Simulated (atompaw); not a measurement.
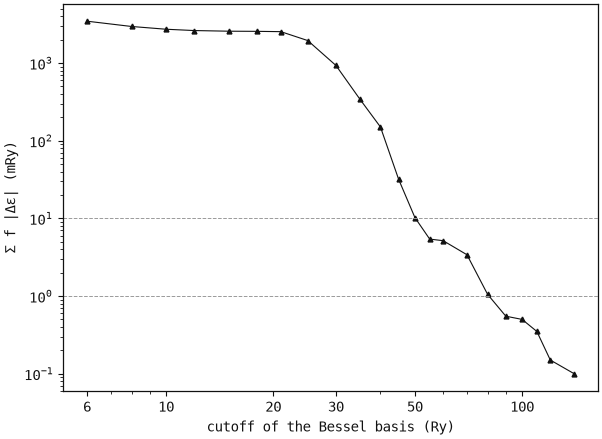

Fig. 1: The pseudo-atom Hamiltonian at the reference potential is diagonalised in spherical Bessel functions (20 bohr box) up to the cutoff. Curve: occupation-weighted sum of the valence levels' distances from their values at 400 Ry.

- Cutoffs for 10 and 1 mRy in the occupation-weighted sum of levels: 55 Ry and 90 Ry, on the ladder of cutoffs that was run.
- Error at 70 Ry: about 3.4 mRy.

**Run report: Pm, pseudopotential generation**

System: promethium (Pm, Z = 61), core [Kr] 4d10, reference valence 4f5 5s2 5p6 5d0 6s1 6p0 (an ion of charge +1), valence charge 15.
Method: PAW (atompaw) potential, PBE, scalar-relativistic, made with atompaw 4.2.0.5.

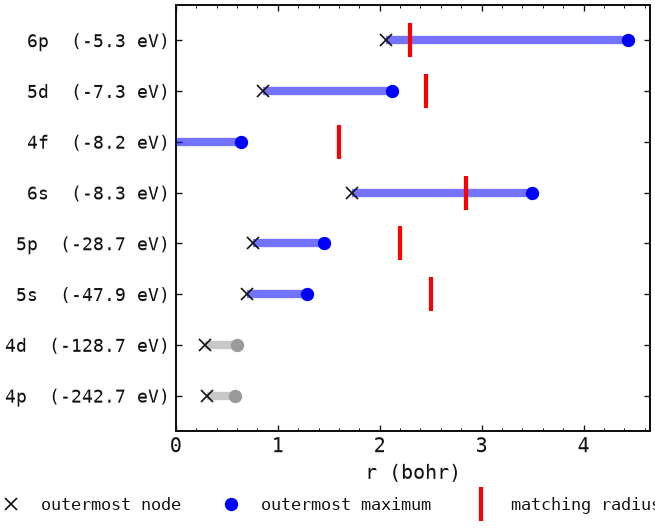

Fig. 2: Outer shells of the all-electron reference atom: each bar runs from the outermost node (or the nucleus) to the outermost maximum of u(r); the tick is the radius chosen for the pseudo-wave. Shells without a tick have no pseudo-wave of their own. Levels, nodes and maxima are from ld1.x, scalar-relativistic.

- Radii against the shells: 5s: 2.50 bohr, outside the maximum; 5p: 2.20 bohr, outside the maximum; 6s: 2.85 bohr, between node and maximum; 4f: 1.60 bohr, outside the maximum; 5d: 2.45 bohr, outside the maximum; 6p: 2.30 bohr, between node and maximum.

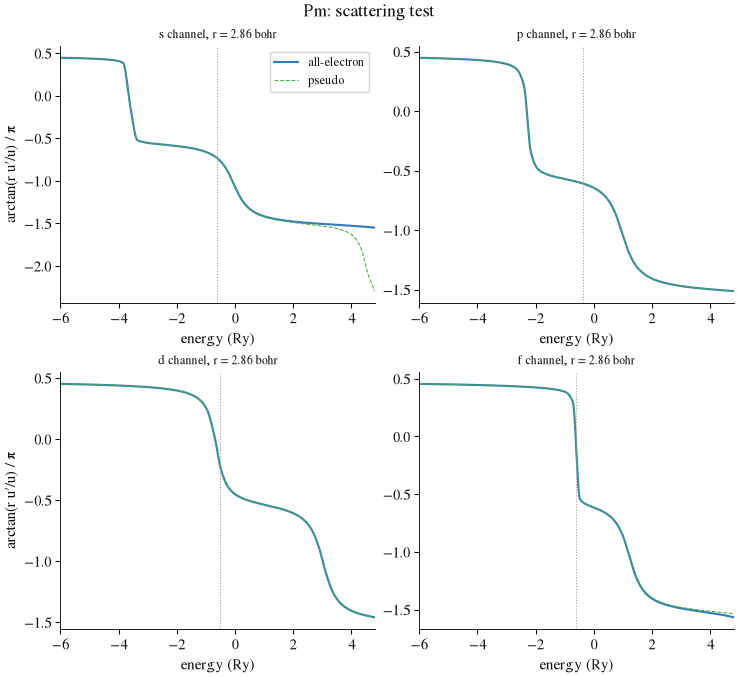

Fig. 3: Unwrapped phase arctan(r u′/u) in units of π against energy, all-electron (solid) and pseudo (dashed); the pseudo phase is matched to the all-electron one at the reference energy. Here u = r R(r). A near-vertical step is a level narrower than the spacing of the points behind the curves. The dotted line marks the reference energy of the channel.

- Range over which the phases agree within 0.05 rad: s: up to about 2.5 Ry; p: over the whole range drawn; d: over the whole range drawn; f: up to about 4.1 Ry.
- First channel to depart above its reference energy: the s channel: its phase error passes 0.05 rad 3.1 Ry above its reference energy, against 4.7 Ry for f.

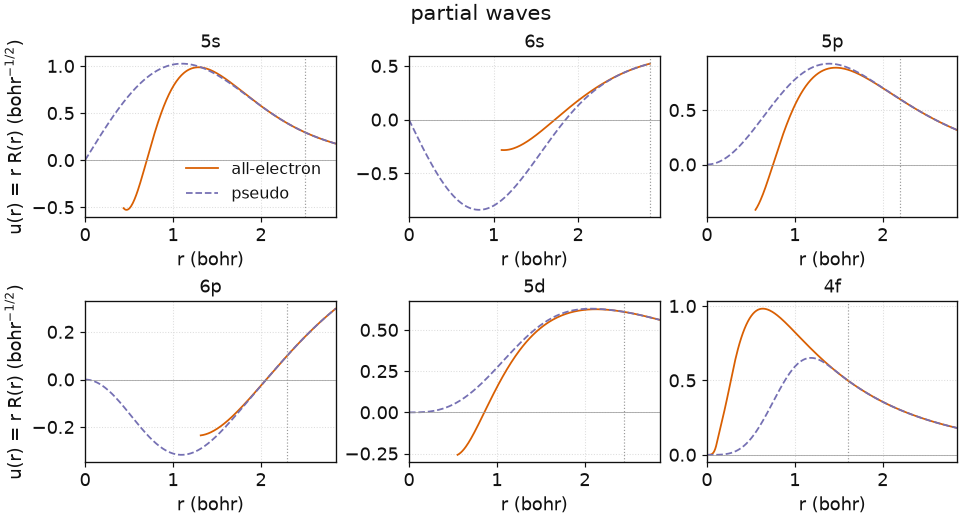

Fig. 4: Partial waves u(r) = r R(r), all-electron (solid) and pseudo (dashed). Dotted lines mark the matching radii. The innermost oscillations of some all-electron curves aren't drawn. Pseudo-waves: 5s has no node; 6s has a node at about 1.9 bohr; 5p has no node; 6p has a node at about 2.1 bohr; 5d has no node; 4f has no node. A node in 6s and 6p is allowed, since a lower shell of the same l is also in the valence.

Input and output of the run follow.

Input:
```
Pm 61
GGA-PBE scalarrelativistic loggrid 2001 logderivrange -6 5 276
6 6 5 4 0 0
6 0 1
6 1 0
5 2 0
4 3 5
0 0 0
c
c
c
c
v
v
c
c
c
v
v
c
c
v
v
3
2.85 2.30 2.75 2.50
n
n
y
-0.28
n
y
0.05
n
custom rrkj gramschmidtortho sinc
bessel
2.50
2.85
2.20
2.30
2.45
2.45
1.60
1.60
```

The lines that ask for output files, and the closing END, are left off the end of the input.

Run as:
```bash
atompaw < Pm.input > Pm.log
```

The program's output:
```
 Completed calculations for Pm (AE)

 Exchange-correlation type: GGA, Perdew-Burke-Ernzerhof

 Radial integration grid is logarithmic
 r0 =   1.1058793E-04 h =   6.7458638E-03   n =      2001 rmax =   8.0000000E+01

 Scalar relativistic calculation

 AEatom converged in  40 iterations
   nz     =  61.00
   delta  =       7.853333834624E-16

 All Electron Orbital energies:
  n  l      occupancy      energy
  1  0      2.0000000E+00 -3.3096842E+03
  2  0      2.0000000E+00 -5.3847892E+02
  3  0      2.0000000E+00 -1.1776642E+02
  4  0      2.0000000E+00 -2.3767430E+01
  5  0      2.0000000E+00 -3.5234913E+00
  6  0      1.0000000E+00 -6.1081189E-01
  2  1      6.0000000E+00 -4.8089671E+02
  3  1      6.0000000E+00 -9.9688573E+01
  4  1      6.0000000E+00 -1.7836679E+01
  5  1      6.0000000E+00 -2.1111764E+00
  6  1      0.0000000E+00 -3.8765009E-01
  3  2      1.0000000E+01 -7.4923240E+01
  4  2      1.0000000E+01 -9.4628819E+00
  5  2      0.0000000E+00 -5.3398504E-01
  4  3      5.0000000E+00 -5.9919043E-01

 Total energy
   Total                    :   -20040.70008109030096

 ---
 Completed calculations for Pm (SC)

 Exchange-correlation type: GGA, Perdew-Burke-Ernzerhof

 Radial integration grid is logarithmic
 r0 =   1.1058793E-04 h =   6.7458638E-03   n =      2001 rmax =   8.0000000E+01

 Scalar relativistic calculation

 SCatom converged in   3 iterations
   nz     =  61.00
   delta  =       2.775138440115E-17

 Valence Electron Orbital energies:
  n  l      occupancy      energy
   5  0      2.0000000E+00 -3.5234913E+00
   6  0      1.0000000E+00 -6.1081189E-01
   5  1      6.0000000E+00 -2.1111764E+00
   6  1      0.0000000E+00 -3.8765009E-01
   5  2      0.0000000E+00 -5.3398504E-01
   4  3      5.0000000E+00 -5.9919043E-01

 Total energy
   Total                    :   -20040.70008109149057
   Valence                  :     -568.44854605917567

 PAW parameters:
       lmax =            3
         rc =    2.8563157082897108
        irc =         1507
   rc_shape =    2.3017175618007055
    rc_vloc =    2.7615771102315416
    rc_core =    2.5126949783284545
   Vloc: truncated form - Vps(r)=A.sin(qr)/r for r<rc
   Projector type: RRKJ pseudization + Gram-Schmidt ortho.
   Sinc^2 compensation charge shape zeroed at   2.3017E+00

 Number of basis functions     8
 No.   n  nodes  l      Energy         Cp coeff         Occ
  1    5    4    0   -0.3523491E+01  0.1000000E+01  0.2000000E+01
  2    6    5    0   -0.6108119E+00  0.8854384E+00  0.1000000E+01
  3    5    3    1   -0.2111176E+01  0.1000000E+01  0.6000000E+01
  4    6    4    1   -0.3876501E+00  0.2011972E+00  0.0000000E+00
  5    5    2    2   -0.5339850E+00  0.1000000E+01  0.0000000E+00
  6  999    3    2   -0.2800000E+00  0.3917829E-03  0.0000000E+00
  7    4    0    3   -0.5991904E+00  0.1000000E+01  0.5000000E+01
  8  999    1    3    0.5000000E-01  0.1150747E+00  0.0000000E+00

 Eigenvalues of overlap operator (in the basis of projectors):
    1        1.26233367E-01
    2        1.30367352E-01
    3        5.07963360E-01
    4        1.98151392E+00
    5        4.13525717E+00
    6        5.10384451E+00
    7        9.70826900E+00
    8        2.67699216E+01

 Orbital leakage outside PAW augmentation regions
   orb  is_core?  %out_of_sphere
   1 0    T           0.00
   2 0    T           0.00
   3 0    T           0.00
   4 0    T           0.00
   5 0    F           0.97
   6 0    F          81.54
   2 1    T           0.00
   3 1    T           0.00
   4 1    T           0.00
   5 1    F           4.33
   6 1    F          93.22
   3 2    T           0.00
   4 2    T           0.00
   5 2    F          42.19
   4 3    F           2.23

 Summary of PAW energies
   Total valence energy     :   -568.44855173151291
   Smooth energy            :     74.42912129456262
   One center               :   -642.87767302607551
   Smooth kinetic           :     42.08764898565191
   Vloc energy              :     35.54133996233384
   Smooth exch-corr         :    -14.42006511525049
   One-center xc            :   -442.55932108018845
```

Results in brief:

- outcome: generated
- cutoffs needed: 55 Ry and 90 Ry (the cutoffs, on a coarse ladder, from which the occupation-weighted sum of valence levels, in a spherical-Bessel basis at the reference potential, stays within 10 and 1 mRy of its value at 400 Ry); ghost states and empty shells don't enter this sum
- ghost test: no ghost state below the valence levels in the s, p, d, f channels (spherical-Bessel basis up to 400 Ry, 20 bohr box)
- lowest eigenvalue of the overlap operator S in a Bessel basis (separate test): 0.12 (s channel)
- overlap eigenvalues printed by atompaw (projector basis): 0.126, 0.13, 0.508, 1.98, 4.14, 5.1, 9.71, 26.8
- share of each valence orbital outside the PAW sphere: 5s 1 %, 6s 82 %, 5p 4 %, 6p 93 %, 5d 42 %, 4f 2 %
- range over which the phases arctan(r u′/u) at the test radius agree within 0.05 rad (a looser test near the poles than one of phase shifts): s: up to about 2.5 Ry; p: over the whole range computed; d: over the whole range computed; f: up to about 4.1 Ry
- valence energy, all-electron and PAW: −568.4485 and −568.4486 Ry
- hardware: 1 CPU thread, shared host
- wall time: 14 s
